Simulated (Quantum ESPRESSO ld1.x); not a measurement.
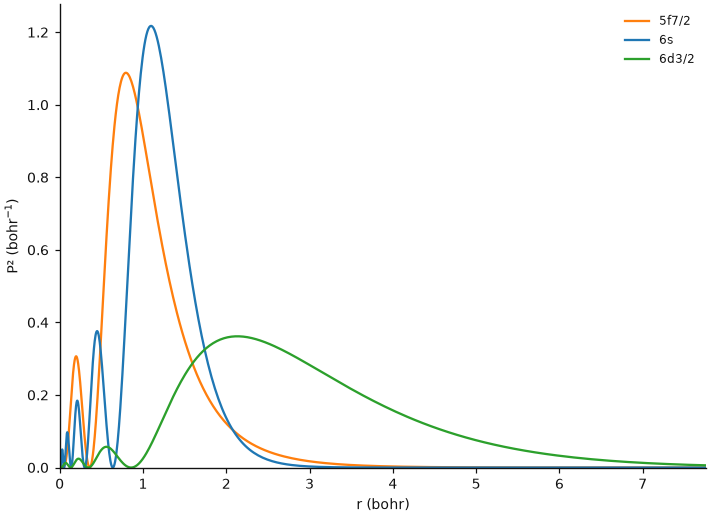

Figure 1. The radial probability densities P² (large components) of 6s, 6d3/2 and 5f7/2. 5f7/2: outer maximum at 0.792 bohr, ⟨r⟩ = 1.08 bohr, 1 node, eigenvalue −11.1 eV; 6s: outer maximum at 1.10 bohr, ⟨r⟩ = 1.21 bohr, 5 nodes, eigenvalue −70.1 eV; 6d3/2: outer maximum at 2.14 bohr, ⟨r⟩ = 2.98 bohr, 3 nodes, eigenvalue −6.11 eV. The innermost lobes are too small to be seen at this scale.

No⁺: atomic calculation

System: No⁺ (Z = 102, 101 electrons) in the configuration [Rn] 5f14 6d0.5 7s0.5 (6d3/2: 0.5).
Method: Dirac Kohn-Sham, PBE, spin-unpolarised, spherical densities, point nucleus (Quantum ESPRESSO ld1.x 7.5).

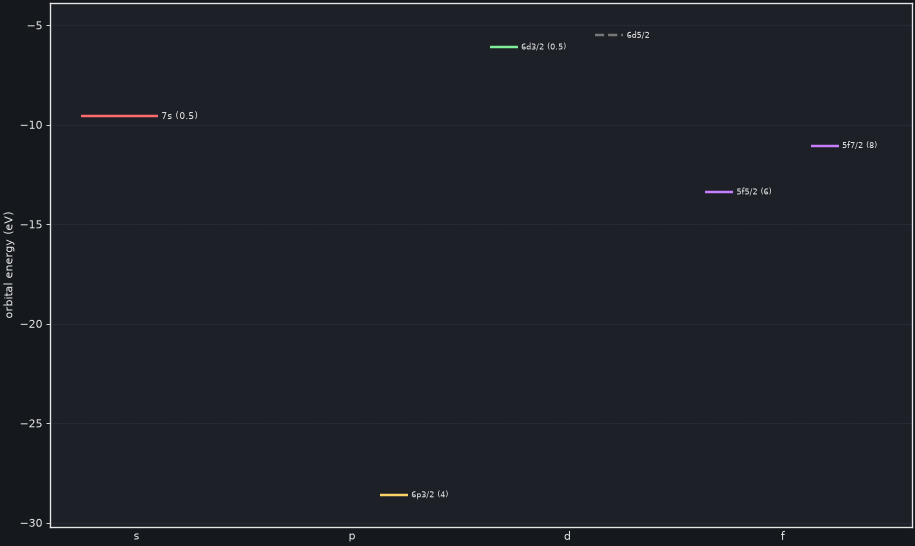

Figure 2. The outer levels are drawn by angular momentum (occupations in brackets, the lower j at the left of each column, empty levels dashed). The highest occupied level is 6d3/2 at −6.11 eV. From the top down the occupied levels run 6d3/2 (−6.11 eV), 7s (−9.58 eV), 5f7/2 (−11.1 eV), 5f5/2 (−13.4 eV), 6p3/2 (−28.6 eV). The lowest empty level drawn is 6d5/2 at −5.52 eV. Spin-orbit splittings: 6d 0.585 eV, 5f 2.33 eV.

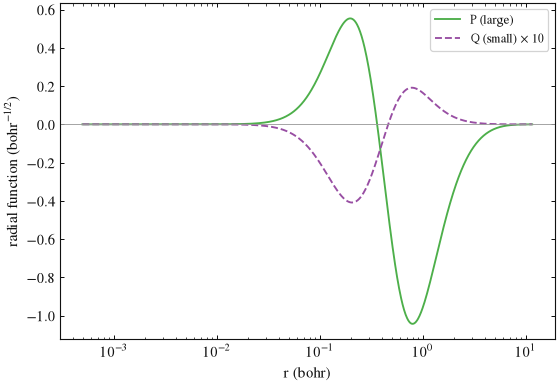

Figure 3. The large and small radial components of one occupied spinor. It is 5f7/2. The spinor has κ = −4: the large component has l = 3 and 1 radial node (r = 0.360 bohr), the small one has l = 4. The small component carries 0.055 % of the norm; ⟨r⟩ = 1.08 bohr and the eigenvalue is −11.1 eV. The nodes of P give n − l − 1 and its extent picks the shell; Q has as many nodes as P for κ < 0 and one more for κ > 0.

These pictures come from the run below.

The input:
```
 &input
    zed=102.0,
    iswitch=1,
    rel=2,
    dft='PBE',
    config='[Rn] 5f14 6d0.5 7s0.5',
    rel_dist='energy',
    verbosity='high',
    lsmall=.true.,
    prefix='ld1',
    max_out_wfc=37,
    file_charge='ld1.rho',
 /
```

Log:
```
     Program LD1 v.7.5 starts

     --------------------------- All-electron run ----------------------------

     dirac relativistic calculation

     atomic number is102.00
     dft =PBE   lsd =0 sic =0 latt =0  beta=0.20 tr2=1.0E-14
     Exchange-correlation= PBE
                           (   1   4   3   4   0   0   0)
     mesh =2155 r(mesh) = 100.18587 a.u. xmin = -8.00 dx = 0.00800
     1 Ry =  13.60569312 eV, c = 137.03599908

     n l j   nl                  e(Ry)          e(Ha)          e(eV)
     Spin orbit split results
     1 0 0.5 1S 1( 2.00)  -11025.214966216   -5512.607483108-150005.6914454
     2 0 0.5 2S 1( 2.00)   -2144.873476345   -1072.436738173 -29182.4903068
     2 1 0.5 2P 1( 2.00)   -2073.129636930   -1036.564818465 -28206.3656442
     2 1 1.5 2P 1( 4.00)   -1595.396440817    -797.698220408 -21706.4743833
     3 0 0.5 3S 1( 2.00)    -558.511445047    -279.255722524  -7598.9353270
     3 1 0.5 3P 1( 2.00)    -526.251545942    -263.125772971  -7160.0170396
     3 1 1.5 3P 1( 4.00)    -413.203682185    -206.601841092  -5621.9224971
     4 0 0.5 4S 1( 2.00)    -150.550973328     -75.275486664  -2048.3503425
     4 1 0.5 4P 1( 2.00)    -135.656459953     -67.828229976  -1845.7001643
     4 1 1.5 4P 1( 4.00)    -104.694434318     -52.347217159  -1424.4403450
     3 2 1.5 3D 1( 4.00)    -364.988927276    -182.494463638  -4965.9273378
     3 2 2.5 3D 1( 6.00)    -343.677444931    -171.838722465  -4675.9698490
     5 0 0.5 5S 1( 2.00)     -35.095831462     -17.547915731   -477.5031128
     5 1 0.5 5P 1( 2.00)     -28.908548997     -14.454274499   -393.3208463
     5 1 1.5 5P 1( 4.00)     -20.759281901     -10.379640951   -282.4444190
     4 2 1.5 4D 1( 4.00)     -81.944574754     -40.972287377  -1114.9127372
     4 2 2.5 4D 1( 6.00)     -76.529626035     -38.264813018  -1041.2386067
     6 0 0.5 6S 1( 2.00)      -5.149883273      -2.574941637    -70.0677314
     5 2 1.5 5D 1( 4.00)     -11.901744830      -5.950872415   -161.9314878
     5 2 2.5 5D 1( 6.00)     -10.709900576      -5.354950288   -145.7156206
     4 3 2.5 4F 1( 6.00)     -46.550816343     -23.275408172   -633.3561218
     4 3 3.5 4F 1( 8.00)     -45.028895569     -22.514447784   -612.6493348
     6 1 0.5 6P 1( 2.00)      -3.314775705      -1.657387852    -45.0998210
     6 1 1.5 6P 1( 4.00)      -2.102543655      -1.051271828    -28.6065638
     5 3 2.5 5F 1( 6.00)      -0.983940592      -0.491970296    -13.3871937
     5 3 3.5 5F 1( 8.00)      -0.812589005      -0.406294503    -11.0558366
     6 2 1.5 6D 1( 0.50)      -0.448724486      -0.224362243     -6.1052077
     6 2 2.5 6D 1( 0.00)      -0.405721926      -0.202860963     -5.5201280
     7 0 0.5 7S 1( 0.50)      -0.704211794      -0.352105897     -9.5812896
     Averaged results
     1 0     1S 1( 2.00)  -11025.214966216   -5512.607483108-150005.6914454
     2 0     2S 1( 2.00)   -2144.873476345   -1072.436738173 -29182.4903068
     2 1     2P 1( 6.00)   -1754.640839521    -877.320419760 -23873.1048036
     3 0     3S 1( 2.00)    -558.511445047    -279.255722524  -7598.9353270
     3 1     3P 1( 6.00)    -450.886303437    -225.443151719  -6134.6206779
     4 0     4S 1( 2.00)    -150.550973328     -75.275486664  -2048.3503425
     4 1     4P 1( 6.00)    -115.015109530     -57.507554765  -1564.8602848
     3 2     3D 1(10.00)    -352.202037869    -176.101018934  -4791.9528445
     5 0     5S 1( 2.00)     -35.095831462     -17.547915731   -477.5031128
     5 1     5P 1( 6.00)     -23.475704267     -11.737852133   -319.4032281
     4 2     4D 1(10.00)     -78.695605523     -39.347802761  -1070.7082589
     6 0     6S 1( 2.00)      -5.149883273      -2.574941637    -70.0677314
     5 2     5D 1(10.00)     -11.186638278      -5.593319139   -152.2019675
     4 3     4F 1(14.00)     -45.681147329     -22.840573665   -621.5236721
     6 1     6P 1( 6.00)      -2.506621005      -1.253310503    -34.1043162
     5 3     5F 1(14.00)      -0.886025400      -0.443012700    -12.0549897
     6 2     6D 1( 0.50)      -0.422922950      -0.211461475     -5.7541599
     7 0     7S 1( 0.50)      -0.704211794      -0.352105897     -9.5812896

     final scf error:  4.9E-15 reached in  37 iterations

     Etot =  -73623.507674 Ry,  -36811.753837 Ha,-1001698.852053 eV

     Ekin =   97072.560903 Ry,   48536.280451 Ha, 1320739.474307 eV
     Encl = -196520.931469 Ry,  -98260.465734 Ha,-2673803.485811 eV
     Eh   =   26993.051525 Ry,   13496.525763 Ha,  367259.175506 eV
     Exc  =   -1168.188633 Ry,    -584.094317 Ha,  -15894.016055 eV

     normalization and overlap integrals

     s(1S/1S) =  1.000000  <r> =   0.0116  <r2> =    0.0002  r(max) =   0.0066
     LC norm =  0.83602210 + SC norm =  0.16397790 =  1.00000000
     s(1S/2S) = -0.000000
     s(1S/3S) = -0.000000
     s(1S/4S) = -0.000000
     s(1S/5S) = -0.000000
     s(1S/6S) = -0.000000
     s(1S/7S) = -0.000000
     s(2S/2S) =  1.000000  <r> =   0.0477  <r2> =    0.0028  r(max) =   0.0407
     LC norm =  0.96051816 + SC norm =  0.03948184 =  1.00000000
     s(2S/3S) = -0.000000
     s(2S/4S) = -0.000000
     s(2S/5S) =  0.000000
     s(2S/6S) = -0.000000
     s(2S/7S) = -0.000000
     s(2P/2P) =  1.000000  <r> =   0.0380  <r2> =    0.0019  r(max) =   0.0291
     LC norm =  0.96040262 + SC norm =  0.03959738 =  1.00000000
     s(2P/3P) =  0.000000
     s(2P/4P) =  0.000000
     s(2P/5P) =  0.000000
     s(2P/6P) =  0.000000
     s(2P/2P) =  1.000000  <r> =   0.0497  <r2> =    0.0030  r(max) =   0.0388
     LC norm =  0.96819063 + SC norm =  0.03180937 =  1.00000000
     s(2P/3P) =  0.000000
     s(2P/4P) =  0.000000
     s(2P/5P) =  0.000000
     s(2P/6P) =  0.000000
     s(3S/3S) =  1.000000  <r> =   0.1251  <r2> =    0.0181  r(max) =   0.1171
     LC norm =  0.98627034 + SC norm =  0.01372966 =  1.00000000
     s(3S/4S) =  0.000000
     s(3S/5S) =  0.000000
     s(3S/6S) =  0.000000
     s(3S/7S) =  0.000000
     s(3P/3P) =  1.000000  <r> =   0.1168  <r2> =    0.0161  r(max) =   0.1072
     LC norm =  0.98632134 + SC norm =  0.01367866 =  1.00000000
     s(3P/4P) =  0.000000
     s(3P/5P) =  0.000000
     s(3P/6P) =  0.000000
     s(3P/3P) =  1.000000  <r> =   0.1377  <r2> =    0.0221  r(max) =   0.1278
     LC norm =  0.98862917 + SC norm =  0.01137083 =  1.00000000
     s(3P/4P) =  0.000000
     s(3P/5P) =  0.000000
     s(3P/6P) =  0.000000
     s(4S/4S) =  1.000000  <r> =   0.2695  <r2> =    0.0822  r(max) =   0.2585
     LC norm =  0.99481954 + SC norm =  0.00518046 =  1.00000000
     s(4S/5S) =  0.000000
     s(4S/6S) =  0.000000
     s(4S/7S) =  0.000000
     s(4P/4P) =  1.000000  <r> =   0.2665  <r2> =    0.0810  r(max) =   0.2544
     LC norm =  0.99493121 + SC norm =  0.00506879 =  1.00000000
     s(4P/5P) =  0.000000
     s(4P/6P) =  0.000000
     s(4P/4P) =  1.000000  <r> =   0.3060  <r2> =    0.1064  r(max) =   0.2914
     LC norm =  0.99581689 + SC norm =  0.00418311 =  1.00000000
     s(4P/5P) =  0.000000
     s(4P/6P) =  0.000000
     s(3D/3D) =  1.000000  <r> =   0.1180  <r2> =    0.0164  r(max) =   0.0974
     LC norm =  0.98873031 + SC norm =  0.01126969 =  1.00000000
     s(3D/4D) =  0.000000
     s(3D/5D) =  0.000000
     s(3D/6D) =  0.000000
     s(3D/3D) =  1.000000  <r> =   0.1240  <r2> =    0.0179  r(max) =   0.1022
     LC norm =  0.98926102 + SC norm =  0.01073898 =  1.00000000
     s(3D/4D) =  0.000000
     s(3D/5D) =  0.000000
     s(3D/6D) =  0.000000
     s(5S/5S) =  1.000000  <r> =   0.5454  <r2> =    0.3329  r(max) =   0.5226
     LC norm =  0.99817355 + SC norm =  0.00182645 =  1.00000000
     s(5S/6S) =  0.000000
     s(5S/7S) =  0.000000
     s(5P/5P) =  1.000000  <r> =   0.5611  <r2> =    0.3539  r(max) =   0.5353
     LC norm =  0.99828477 + SC norm =  0.00171523 =  1.00000000
     s(5P/6P) =  0.000000
     s(5P/5P) =  1.000000  <r> =   0.6439  <r2> =    0.4657  r(max) =   0.6084
     LC norm =  0.99862830 + SC norm =  0.00137170 =  1.00000000
     s(5P/6P) =  0.000000
     s(4D/4D) =  1.000000  <r> =   0.2991  <r2> =    0.1031  r(max) =   0.2778
     LC norm =  0.99603762 + SC norm =  0.00396238 =  1.00000000
     s(4D/5D) =  0.000000
     s(4D/6D) =  0.000000
     s(4D/4D) =  1.000000  <r> =   0.3103  <r2> =    0.1107  r(max) =   0.2891
     LC norm =  0.99623666 + SC norm =  0.00376334 =  1.00000000
     s(4D/5D) = -0.000000
     s(4D/6D) = -0.000000
     s(6S/6S) =  1.000000  <r> =   1.2073  <r2> =    1.6322  r(max) =   1.0997
     LC norm =  0.99956304 + SC norm =  0.00043696 =  1.00000000
     s(6S/7S) =  0.000000
     s(5D/5D) =  1.000000  <r> =   0.7008  <r2> =    0.5581  r(max) =   0.6434
     LC norm =  0.99885547 + SC norm =  0.00114453 =  1.00000000
     s(5D/6D) =  0.000000
     s(5D/5D) =  1.000000  <r> =   0.7289  <r2> =    0.6039  r(max) =   0.6643
     LC norm =  0.99893051 + SC norm =  0.00106949 =  1.00000000
     s(5D/6D) = -0.000000
     s(4F/4F) =  1.000000  <r> =   0.2921  <r2> =    0.0990  r(max) =   0.2405
     LC norm =  0.99658178 + SC norm =  0.00341822 =  1.00000000
     s(4F/5F) =  0.000000
     s(4F/4F) =  1.000000  <r> =   0.2974  <r2> =    0.1025  r(max) =   0.2444
     LC norm =  0.99666419 + SC norm =  0.00333581 =  1.00000000
     s(4F/5F) = -0.000000
     s(6P/6P) =  1.000000  <r> =   1.3487  <r2> =    2.0536  r(max) =   1.1913
     LC norm =  0.99965391 + SC norm =  0.00034609 =  1.00000000
     s(6P/6P) =  1.000000  <r> =   1.6507  <r2> =    3.0897  r(max) =   1.4205
     LC norm =  0.99977390 + SC norm =  0.00022610 =  1.00000000
     s(5F/5F) =  1.000000  <r> =   1.0370  <r2> =    1.3360  r(max) =   0.7796
     LC norm =  0.99941750 + SC norm =  0.00058250 =  1.00000000
     s(5F/5F) =  1.000000  <r> =   1.0830  <r2> =    1.4760  r(max) =   0.7922
     LC norm =  0.99945344 + SC norm =  0.00054656 =  1.00000000
     s(6D/6D) =  1.000000  <r> =   2.9849  <r2> =   10.7789  r(max) =   2.1362
     LC norm =  0.99993542 + SC norm =  0.00006458 =  1.00000000
     s(6D/6D) =  1.000000  <r> =   3.2471  <r2> =   12.7368  r(max) =   2.3327
     LC norm =  0.99994714 + SC norm =  0.00005286 =  1.00000000
     s(7S/7S) =  1.000000  <r> =   3.4398  <r2> =   13.3406  r(max) =   2.9418
     LC norm =  0.99995227 + SC norm =  0.00004773 =  1.00000000

     LC charge =100.02002003 + SC charge =  0.97997997 =101.00000000

     ------------------------ End of All-electron run ------------------------
```

Orbitals:

| orbital | occupation | energy (eV) | ⟨r⟩ (bohr) | outer maximum (bohr) |
| --- | --- | --- | --- | --- |
| 1s | 2 | −150005.7 | 0.01157 | 0.00660 |
| 2s | 2 | −29182.5 | 0.04770 | 0.0407 |
| 2p1/2 | 2 | −28206.4 | 0.03802 | 0.0291 |
| 2p3/2 | 4 | −21706.5 | 0.04974 | 0.0388 |
| 3s | 2 | −7598.9 | 0.1251 | 0.117 |
| 3p1/2 | 2 | −7160.0 | 0.1168 | 0.107 |
| 3p3/2 | 4 | −5621.9 | 0.1377 | 0.128 |
| 3d3/2 | 4 | −4965.9 | 0.1180 | 0.0974 |
| 3d5/2 | 6 | −4676.0 | 0.1240 | 0.102 |
| 4s | 2 | −2048.4 | 0.2695 | 0.259 |
| 4p1/2 | 2 | −1845.7 | 0.2665 | 0.254 |
| 4p3/2 | 4 | −1424.4 | 0.3060 | 0.291 |
| 4d3/2 | 4 | −1114.9 | 0.2991 | 0.278 |
| 4d5/2 | 6 | −1041.2 | 0.3103 | 0.289 |
| 4f5/2 | 6 | −633.356 | 0.2921 | 0.240 |
| 4f7/2 | 8 | −612.649 | 0.2974 | 0.244 |
| 5s | 2 | −477.503 | 0.5454 | 0.523 |
| 5p1/2 | 2 | −393.321 | 0.5611 | 0.535 |
| 5p3/2 | 4 | −282.444 | 0.6439 | 0.608 |
| 5d3/2 | 4 | −161.931 | 0.7008 | 0.643 |
| 5d5/2 | 6 | −145.716 | 0.7289 | 0.664 |
| 6s | 2 | −70.068 | 1.207 | 1.10 |
| 6p1/2 | 2 | −45.100 | 1.349 | 1.19 |
| 6p3/2 | 4 | −28.607 | 1.651 | 1.42 |
| 5f5/2 | 6 | −13.387 | 1.037 | 0.780 |
| 5f7/2 | 8 | −11.056 | 1.083 | 0.792 |
| 7s | 0.5 | −9.581 | 3.440 | 2.94 |
| 6d3/2 | 0.5 | −6.105 | 2.985 | 2.14 |
| 6d5/2 | 0 | −5.520 | 3.247 | 2.33 |

Results in brief:

- outcome: converged
- total energy: −36811.7538 hartree
- kinetic energy: 48536.2805 hartree
- electron–nucleus energy: −98260.4657 hartree
- Hartree energy: 13496.5258 hartree
- exchange–correlation energy: −584.094316 hartree
- radius at density 0.001 e/bohr³: 4.19 bohr
- SCF iterations: 37
- hardware: 1 CPU thread, shared host
- wall time: 1.4 s
